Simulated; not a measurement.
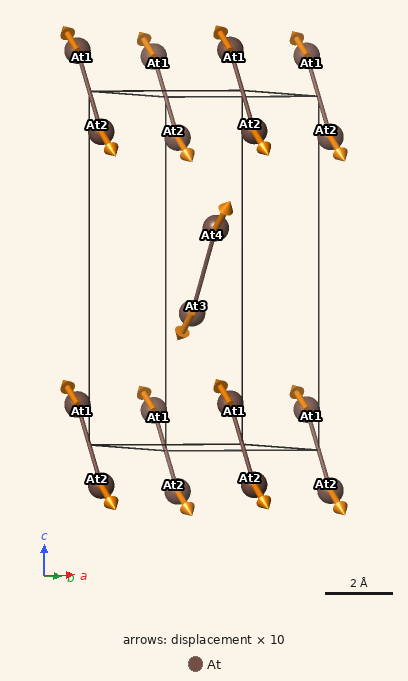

A relaxation of a crystal of At (built on the solid type) (coarse preliminary run). The starting structure is drawn; orange arrows show the displacements (the part carried along by the change of the cell is left out), magnified 10 times.

A ball-and-stick model of the cell of the calculation, seen from a free direction.

The calculation used an electronic-structure code, DFT PBE, scalar-relativistic, plane waves, PAW. (plane-wave cutoff 600 eV; k-point mesh 6 × 6 × 2; occupations gaussian; smearing width 0.05 eV; no spin polarisation; cell relaxed at fixed volume; force threshold 0.04 eV/Å; at most 40 steps)

Q: What happened in the run?

A: The largest moves relative to the cell, 0.12 Å, are those of At1, At2, At3 and At4. At4 goes along [3 −3 1]. The drawn cell changes at constant volume: a = b 4.646 → 4.972 Å (+7.0 %), c 10.697 → 10.007 Å (−6.5 %), γ 66.4° → 58.8°. Near-neighbour distances that change, for instance: At1–At3 3.809 → 3.490 Å, At1–At2 2.967 → 3.033 Å. The space group stays Cmce (No. 64). After 4 accepted moves (7 points after the start) the energy has fallen by 0.236 eV per cell of the calculation. The largest force component goes from 0.27 to 0.0059 eV/Å. The pressure goes from −0.81 to −0.08 GPa. The line search rejected the trial step at point 2 of the run. The SCF was repeated twice at an unchanged geometry on a basis and grid sized afresh for the cell, which shifted the energy by 16.3 meV per cell of the calculation at most. The run took of the order of 90 core-seconds on a shared host.

Limits of the set-up: the cutoff lies below the recommended one.
